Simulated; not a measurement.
# Quasi-harmonic thermodynamics of SiBi (hypothetical, Fm-3m)

Wanted: α(T), C_P(T) and B(T) of SiBi (hypothetical) in the quasi-harmonic approximation. The crystal structure is hypothetical: it was made by swapping elements on a known structure type.

Program: an electronic-structure code. Level of theory: DFT PBEsol, scalar-relativistic, plane waves, PAW. Results are calculated unless marked as measured.

### 1. The starting structure

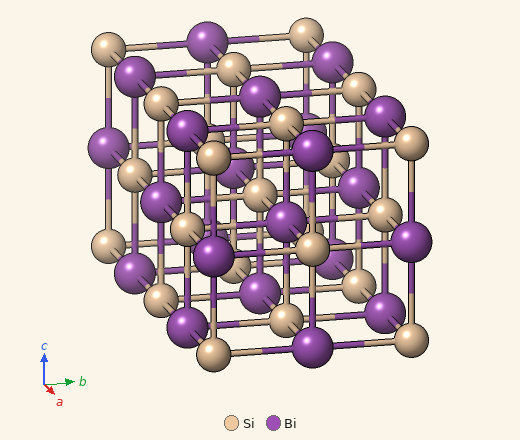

The cell as given, slightly off an axis (silicon light orange, bismuth purple). 2×1×1 cells are drawn. This picture shows the conventional cell, with its axes. Some periodic images of atoms are drawn too.

### 2. A first coarse run

A cheap single point shows whether the cell is a metal or an insulator and how far it is from rest; that sets the k-mesh and the occupations of what follows.

input.yaml

```yaml
crystal:
  lattice:
    - [0.0, 2.9425, 2.9425]
    - [2.9425, 0.0, 2.9425]
    - [2.9425, 2.9425, 0.0]
  atoms:
    - { symbol: Si, position: [0.0, 0.0, 0.0] }
    - { symbol: Bi, position: [0.5, 0.5, 0.5] }
kpoints:
  mp_grid: { grid: [6, 6, 6] }
hamiltonian:
  xc: pbesol
scf:
  occupations: { method: gaussian, width: 0.1 }
output:
  forces: true
  stress: true
  eigenvalues: true
```

The run is started by

```sh
$ dft run input.yaml --threads 4 --pin off --max-ram 8192MiB --backend cpu --events-out ev --progress --plain --runs-dir out
```

Numbers of over 12 decimals in the logs are rounded to 6 here.

Output:

```text
Engine: dft, aarch64-unknown-linux-gnu
Pseudopotentials: kind: paw
Pseudopotential: Si, paw, valence charge 4, recommended cutoff 420 eV (normal), Si.paw
Pseudopotential: Bi, paw, valence charge 15, recommended cutoff 420 eV (normal), Bi.paw
Functional definition: PBEsol
  exchange = pbesol_x
  correlation = pbesol_c
Crystal: 2 atoms, lattice volume = 50.954 Å³
Basis set: ecut = 420 eV, 965 PW (Γ), exchange–correlation on 60×60×60 points (8 copies of the dense FFT grid, shifted against one another)
Bands: 14, of which v1, the nominal top of the filled ones, is band 10 counted from 1 (9 counted from 0)
Symmetry: 48 space group operations
Space group: Fm-3m (ITA 225), of the structure as read, at distance tolerance 3.7e-5 Å
k-points: 16 of 216
Non-local potential: Si, projectors of the file, l = 0: 2, l = 1: 2, l = 2: 2
Non-local potential: Bi, projectors of the file, l = 0: 2, l = 1: 2, l = 2: 2, l = 3: 2
PAW form: soft (Blöchl's): semilocal exchange-correlation on the pseudo side does not see the compensation charge
PAW frozen core: Si, regenerated for the run's functional, and the local potential with it (the file was generated under x = pbe(κ = 0.804, μ = 0.219515), c = pbe(β = 0.066725))
PAW frozen core: Bi, regenerated for the run's functional, and the local potential with it (the file was generated under x = pbe(κ = 0.804, μ = 0.219515), c = pbe(β = 0.066725))
PAW one-centre angular grid: Si, 110 points (default); XC on 64 Gauss nodes
PAW one-centre angular grid: Bi, 590 points (default); XC on 64 Gauss nodes
Initial density: superposition of atomic densities (neutral atoms: chi_scale 0, normalization atom), corrected by the library's trained network
Initial wavefunctions: pseudopotential atomic-orbital guess
Functional: x = pbesol(κ = 0.804, μ = 0.123457), c = pbesol(β = 0.046)
SCF iter   1: F=—  HF=-12862.731081 eV  |F-HF|=—  |Δ(HF+E_count)|=         —  Δρ=2.08e-3  dr2=3.29e-3  ethr=1.77e-3  ⟨swp⟩=5.7  Hψ=1272  notcnv=0
preconditioner: auto → none  [insulator: Δε(μ)=0.277 eV  Ē_g=18.472 eV  σ=0.100 eV  W_gap=0.91  n_scr=14 (ndim 8)  ℏωp=22.7 eV  f_vac=0.000  D(μ)=0.56/eV (n_scr^D=0)  ε∞_Penn≈2.5]
SCF iter   2: F=—  HF=-12862.729397 eV  |F-HF|=—  |Δ(HF+E_count)|=   1.68e-3  Δρ=1.16e-3  dr2=1.05e-3  ethr=1.73e-5  ⟨swp⟩=2.0  Hψ=422  notcnv=0
SCF iter   3: F=—  HF=-12862.729189 eV  |F-HF|=—  |Δ(HF+E_count)|=   2.08e-4  Δρ=3.04e-4  dr2=6.28e-5  ethr=5.52e-6  ⟨swp⟩=2.8  Hψ=355  notcnv=0
SCF iter   4: F=—  HF=-12862.729183 eV  |F-HF|=—  |Δ(HF+E_count)|=   6.43e-6  Δρ=1.86e-4  dr2=2.03e-5  ethr=3.31e-7  ⟨swp⟩=2.0  Hψ=368  notcnv=0
SCF iter   5: F=—  HF=-12862.729172 eV  |F-HF|=—  |Δ(HF+E_count)|=   1.03e-5  Δρ=5.33e-5  dr2=1.76e-6  ethr=1.07e-7  ⟨swp⟩=2.0  Hψ=314  notcnv=0
SCF iter   6: F=-12862.729171 eV  HF=-12862.729171 eV  |F-HF|=7.67e-8  |Δ(HF+E_count)|=   9.16e-7  Δρ=1.18e-5  dr2=8.31e-8  ethr=5.26e-10  ⟨swp⟩=5.4  Hψ=1075  notcnv=0
SCF 1 converged in 6 iterations: F = -12862.729171 eV  dr2 = 8.31e-8
  greatest PAW one-centre occupation: 0.988 electrons in one spin orbital (limit 2), on the Bi atom at site 1 (counted from 0), in its partial waves of l = 2
SCF converged after 6 iterations
Free energy (F): -12862.729171 eV
Harris-Foulkes:  -12862.729171 eV  (|F-HF|=7.67e-8)
Internal energy: -12862.726397 eV  (E = F + TS)
E sigma→0 (E₀):  -12862.727784 eV
Entropy (-TS):   -0.002774 eV (-1.387 meV/atom)
Fermi energy:    9.341513 eV
--- Per-component energies (eV) ---
  E_band       = -93.782783
  E_kinetic    = 340.365864
  E_local      = -1591.535648  (includes V_loc(G=0)·N_el)
  E_nonlocal   = 587.967504
  E_hartree    = 524.504369
  E_xc         = -203.741065
  E_vxc        = -189.449839  (∫ρ·V_xc dr)
  E_paw        = -11008.604919  (= ΣΔE_a)
  E_vpaw       = -290.147813  (= ΣTr[D̂ρ^β])
  E_aug_tail   = -0.000443  (compensation charges beyond the density's cutoff)
  E_ewald      = -1511.803371
  E_core_change = 0.121313  (= ΣΔE_core)
  E_smearing   = -0.002774  (= −TS)
  E_closure    = 0.000000  (closes the sum)
  Σ components = -12862.729171   (vs F -12862.729171, Δ=0.00e0)
--- Forces (eV/Å), atoms counted from 1 ---
  atom   1  Si    -0.00000000     0.00000000     0.00000000
  atom   2  Bi     0.00000000    -0.00000000    -0.00000000
  max |Σ_I F_I| component: 9.58e-29 eV/Å
--- Stress (GPa, compression-positive) ---
       -3.046718       0.000000      -0.000000
       -0.000000      -3.046718      -0.000000
       -0.000000       0.000000      -3.046718
  P = ⅓ Tr σ = -3.0467 GPa (-30.467 kbar)
--- Band table (eV; the first three rows and the last of 16) ---
  k-point 0: bands = [... 6 lower, 6.4297, 8.8123, 8.8123, 8.8123, 14.1702, 14.1702, 14.1702, 14.9009]
  k-point 1: bands = [... 6 lower, 4.8138, 8.8510, 8.8510, 9.6306, 12.7962, 12.7962, 13.0441, 15.0081]
  k-point 2: bands = [... 6 lower, 2.4704, 9.0941, 9.0941, 10.1569, 11.0845, 11.0845, 11.6269, 16.6305]
  k-point 15: bands = [... 6 lower, 2.6683, 4.4614, 5.6204, 8.8282, 12.9778, 13.5744, 16.8044, 16.9843]
```

Wall time 0.44 s (4 threads of Arm Neoverse V1, shared host); peak memory 0.3 GiB.

Reading the cycles: dr2 is the Hartree energy of the density residual (eV), the measure of convergence; HF is the Harris–Foulkes estimate of the energy, which meets the free energy F at convergence.

Numbers from this step:

```
pressure          : -3.047 GPa
volume per atom   : 25.48 Å³
gap on the k-mesh : 0 eV
```

The start is under -3.0 GPa at this level and looks like a metal on this mesh.

### 3. Finding the static equilibrium

Phonons are second derivatives about a minimum, so cell and atoms are relaxed first, inside the symmetry of the start.

input.yaml, the sections that differ from step 2:

```yaml
kpoints:
  mp_grid: { grid: [12, 12, 12] }
relax:
  adjacent_minimum: "off"
  f_tol: 0.005
  max_steps: 80
  cell: { stress_tol: 0.05 }
# crystal, hamiltonian, scf, output: as in step 2
```

Output:

```text
[...]
Crystal: 2 atoms, lattice volume = 50.954 Å³
Basis set: ecut = 420 eV, 965 PW (Γ), exchange–correlation on 60×60×60 points (8 copies of the dense FFT grid, shifted against one another)
Bands: 14, of which v1, the nominal top of the filled ones, is band 10 counted from 1 (9 counted from 0)
Symmetry: 48 space group operations
[...]
k-points: 72 of 1728
[...]
SCF iter   1: F=—  HF=-12862.727314 eV  |F-HF|=—  |Δ(HF+E_count)|=         —  Δρ=2.40e-3  dr2=4.93e-3  ethr=1.77e-3  ⟨swp⟩=5.7  Hψ=5775  notcnv=0
[...]
SCF iter   7: F=-12862.724888 eV  HF=-12862.724888 eV  |F-HF|=6.13e-9  |Δ(HF+E_count)|=   1.57e-8  Δρ=3.46e-6  dr2=7.45e-9  ethr=5.26e-10  ⟨swp⟩=6.0  Hψ=4012  notcnv=0
SCF 1 converged in 7 iterations: F = -12862.724888 eV  dr2 = 7.45e-9
[...]
relax step   1: F+E_penalty+E_count = -12862.72488833 eV  Δ(F+E_penalty+E_count) = +0.000e0 eV  max|allowed force component| = 3.842e-29 eV/Å  Δτ_max = 0.0000 Å  P = -2.762 GPa  Ω = 50.954 Å³  (7 SCF iters, dr2 threshold 1.00e-7 eV, accepted)
Crystal: 2 atoms, lattice volume = 47.218 Å³
Basis set: ecut = 420 eV, 941 PW (Γ), exchange–correlation on 60×60×60 points (8 copies of the dense FFT grid, shifted against one another)
[...]
iter 1 solved again at ethr=2.31e-5 eV; its pass at ethr=3.10e-3 eV (dr2=4.39e-3 eV) is discarded
[...]
SCF iter   5: F=-12862.734699 eV  HF=-12862.734699 eV  |F-HF|=4.96e-9  |Δ(HF+E_count)|=   2.91e-7  Δρ=1.35e-5  dr2=5.69e-8  ethr=1.05e-9  ⟨swp⟩=4.1  Hψ=4954  notcnv=0
SCF 2 converged in 5 iterations: F = -12862.734699 eV  dr2 = 5.69e-8
relax step   2: F+E_penalty+E_count = -12862.73469926 eV  Δ(F+E_penalty+E_count) = -9.811e-3 eV  max|allowed force component| = 2.971e-29 eV/Å  Δτ_max = 0.0000 Å  P = +2.335 GPa  Ω = 47.218 Å³  energy of the carried Pulay correction = +6.369e-4 eV  (5 SCF iters, dr2 threshold 2.00e-7 eV, accepted)
Crystal: 2 atoms, lattice volume = 48.859 Å³
[...]
SCF iter   5: F=-12862.745092 eV  HF=-12862.745092 eV  |F-HF|=1.20e-9  |Δ(HF+E_count)|=   6.56e-8  Δρ=7.11e-6  dr2=1.88e-8  ethr=1.05e-9  ⟨swp⟩=6.0  Hψ=5099  notcnv=0
SCF 3 converged in 5 iterations: F = -12862.745092 eV  dr2 = 1.88e-8
relax step   3: F+E_penalty+E_count = -12862.74509184 eV  Δ(F+E_penalty+E_count) = -1.039e-2 eV  max|allowed force component| = 2.879e-28 eV/Å  Δτ_max = 0.0000 Å  P = -0.172 GPa  Ω = 48.859 Å³  energy of the carried Pulay correction = +3.512e-4 eV  (5 SCF iters, dr2 threshold 2.00e-7 eV, accepted)
[...]
relax step   4: F+E_penalty+E_count = -12862.74517764 eV  Δ(F+E_penalty+E_count) = -8.581e-5 eV  max|allowed force component| = 6.337e-29 eV/Å  Δτ_max = 0.0000 Å  P = -0.009 GPa  Ω = 48.743 Å³  energy of the carried Pulay correction = +3.712e-4 eV  (3 SCF iters, dr2 threshold 7.39e-8 eV, accepted)
[...]
SCF iter   5: F=-12862.744813 eV  HF=-12862.744813 eV  |F-HF|=0.00e0  |Δ(HF+E_count)|=  3.82e-11  Δρ=2.34e-7  dr2=1.62e-11  ethr=1.00e-12  ⟨swp⟩=5.1  Hψ=5193  notcnv=0
SCF 5 converged in 5 iterations: F = -12862.744813 eV  dr2 = 1.62e-11
relax step   5: F+E_penalty+E_count = -12862.74481314 eV  Δ(F+E_penalty+E_count) = +3.645e-4 eV  max|allowed force component| = 7.606e-29 eV/Å  Δτ_max = 0.0000 Å  P = -0.010 GPa  Ω = 48.743 Å³  stress off target by 1.01e-2 GPa  SCF on the basis re-selected at this cell (its energy is not comparable with the rows above)  (5 SCF iters)
basis re-selected at this cell: Δ(F+E_penalty+E_count) = +3.645e-4 eV, ΔP = -0.001 GPa vs the last step (what re-selecting the basis moved, of the pressure what is left beyond the Pulay correction that the steps carried, after the strain that the cell walked since its last selection, with what the two solves' SCF thresholds leave and, on support functions, any second-order correction that the steps lacked; it is no m [...]
SCF converged after 5 iterations
Free energy (F): -12862.744813 eV
[...]
Internal energy: -12862.739395 eV  (E = F + TS)
E sigma→0 (E₀):  -12862.742104 eV
Entropy (-TS):   -0.005418 eV (-2.709 meV/atom)
Fermi energy:    10.109760 eV
[...]
--- Stress (GPa, compression-positive) ---
       -0.010139      -0.000000      -0.000000
       -0.000000      -0.010139      -0.000000
       -0.000000      -0.000000      -0.010139
  P = ⅓ Tr σ = -0.0101 GPa (-0.101 kbar)
--- Band table (eV; the first three rows and the last of 72) ---
  k-point 0: bands = [... 6 lower, 7.3864, 9.4176, 9.4176, 9.4176, 14.9924, 14.9924, 14.9924, 15.5255]
  k-point 1: bands = [... 6 lower, 6.7468, 9.4237, 9.4237, 9.8356, 14.4752, 14.4752, 14.5633, 15.5107]
  k-point 2: bands = [... 6 lower, 5.5330, 9.4538, 9.4538, 10.3974, 13.5286, 13.5286, 13.8039, 15.6731]
  k-point 71: bands = [... 6 lower, 2.9440, 5.3846, 5.3846, 11.4139, 11.6339, 15.7709, 15.7709, 18.6525]
--- Relaxed structure (4 steps of the walk, 4 accepted, 1 SCFs on fresh bases) ---
  F+E_penalty+E_count = -12862.74481314 eV   max|allowed force component| = 7.606e-29 eV/Å   (the final SCF, on the basis selected at the relaxed cell)
  cell:  # Å, volume = 48.7433 Å³
    - [0, 2.899312, 2.899312]
    - [2.899312, 0, 2.899312]
    - [2.899312, 2.899312, 0]
  atoms:
    - { symbol: Si, position: [0, 0, 0] }
    - { symbol: Bi, position: [0.5, 0.5, 0.5] }
```

Run time: 4.2 s. Hardware: 4 threads; peak memory 0.39 GiB; 15 s of CPU time.

Step by step:

```csv
step,energy less that of the first step (eV),largest force component (eV/Å),pressure (GPa),volume (Å³)
1,0.0000,0.0000,-2.76,50.95
2,-0.0098,0.0000,2.33,47.22
3,-0.0202,0.0000,-0.17,48.86
4,-0.0203,0.0000,-0.01,48.74
5*,-0.0199,0.0000,-0.01,48.74
```

Relaxation steps marked * repeat the geometry before them on a plane-wave basis chosen anew for their cell, so energy and pressure can jump there.

The run keeps the 48 symmetry operations that it works with, so distortions that break them were not tested.

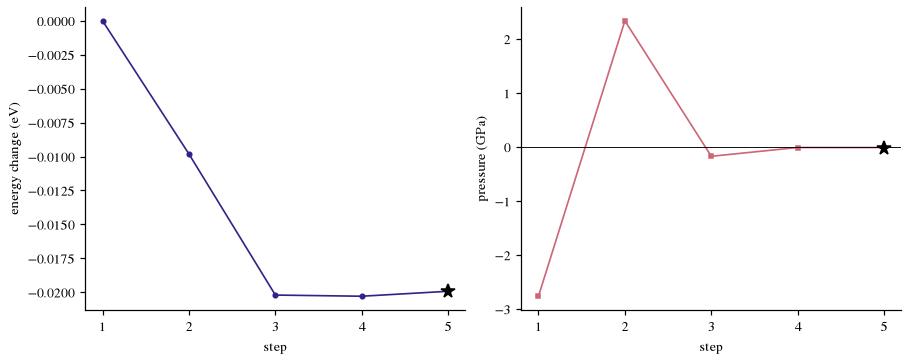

Energy and pressure along the relaxation. Stars mark steps on a basis chosen anew.

```csv
"conventional cell, symmetrised",before,after,change
a (Å),5.885,5.799,-1.5 %
b (Å),5.885,5.799,-1.5 %
c (Å),5.885,5.799,-1.5 %
volume (Å³/atom),25.48,24.37,-4.3 %
```

The relaxed structure:

```cif
data_structure
_symmetry_space_group_name_H-M 'P 1'
_symmetry_Int_Tables_number 1
_cell_length_a 4.1002
_cell_length_b 4.1002
_cell_length_c 4.1002
_cell_angle_alpha 60.000
_cell_angle_beta 60.000
_cell_angle_gamma 60.000
_cell_volume 48.74
loop_
_atom_site_label
_atom_site_type_symbol
_atom_site_fract_x
_atom_site_fract_y
_atom_site_fract_z
_atom_site_occupancy
Si1 Si 0.00000 0.00000 0.00000 1
Bi2 Bi 0.50000 0.50000 0.50000 1
```

Numbers from this step:

- pressure: -0.01014 GPa
- volume per atom: 24.37 Å³

The relaxation ends with a pressure of -0.01 GPa.

### 4. Tight relaxation

The thresholds are tightened for a last relaxation ahead of the phonons, and where mesh or smearing change with them the cell follows.

input.yaml, the sections that differ from step 3:

```yaml
crystal:
  lattice:
    - [0.0, 2.8993116848, 2.8993116848]
    - [2.8993116848, 0.0, 2.8993116848]
    - [2.8993116848, 2.8993116848, 0.0]
  atoms:
    - { symbol: Si, position: [0.0, 0.0, 0.0] }
    - { symbol: Bi, position: [0.5, 0.5, 0.5] }
scf:
  occupations: { method: methfessel_paxton, width: 0.2 }
relax:
  adjacent_minimum: "off"
  f_tol: 0.001
  max_steps: 60
  cell: { stress_tol: 0.01 }
# kpoints, hamiltonian, output: as in step 3
```

Output:

```text
[...]
Crystal: 2 atoms, lattice volume = 48.743 Å³
Basis set: ecut = 420 eV, 941 PW (Γ), exchange–correlation on 60×60×60 points (8 copies of the dense FFT grid, shifted against one another)
Bands: 14, of which v1, the nominal top of the filled ones, is band 10 counted from 1 (9 counted from 0)
Symmetry: 48 space group operations
[...]
k-points: 72 of 1728
[...]
k-point 71: bands = [... 6 lower, 2.9486, 5.3880, 5.3880, 11.4200, 11.6401, 15.7764, 15.7764, 18.6613]
--- Relaxed structure (3 steps of the walk, 3 accepted, 1 SCFs on fresh bases) ---
[...]
cell:  # Å, volume = 48.7250 Å³
    - [0, 2.898950, 2.898950]
    - [2.898950, 0, 2.898950]
    - [2.898950, 2.898950, 0]
  atoms:
    - { symbol: Si, position: [0, 0, 0] }
    - { symbol: Bi, position: [0.5, 0.5, 0.5] }
[key lines of the parts left out:]
SCF converged after 7 iterations
Free energy (F): -12862.742497 eV
Fermi energy:    10.118851 eV
P = ⅓ Tr σ = -0.0001 GPa (-0.001 kbar)
```

The job ended after 3.3 s (4 threads; peak memory 0.38 GiB; 12 s of CPU time).

Little changed from the start: no atom moved by 0.005 Å and no cell edge by 0.1 %.

Numbers from this step:

```yaml
pressure: -1.10e-4 GPa
volume_per_atom: 24.36 Å³
```

The residual pressure is -1.1e-4 GPa, small enough for phonons.

[end of part 1 of 4]

[Logs are printed without paths, hosts, clocks, repeated set-up lines and the standing remarks that a program may print on its own settings, such as how far it seeks lower states.]

[Hosts, paths, dates, database ids (printed as entryN), source tags and the programs' standing remarks are cut or masked in the printed files.]

[A step with changed settings may run another functional than the one named; its input shows which.]
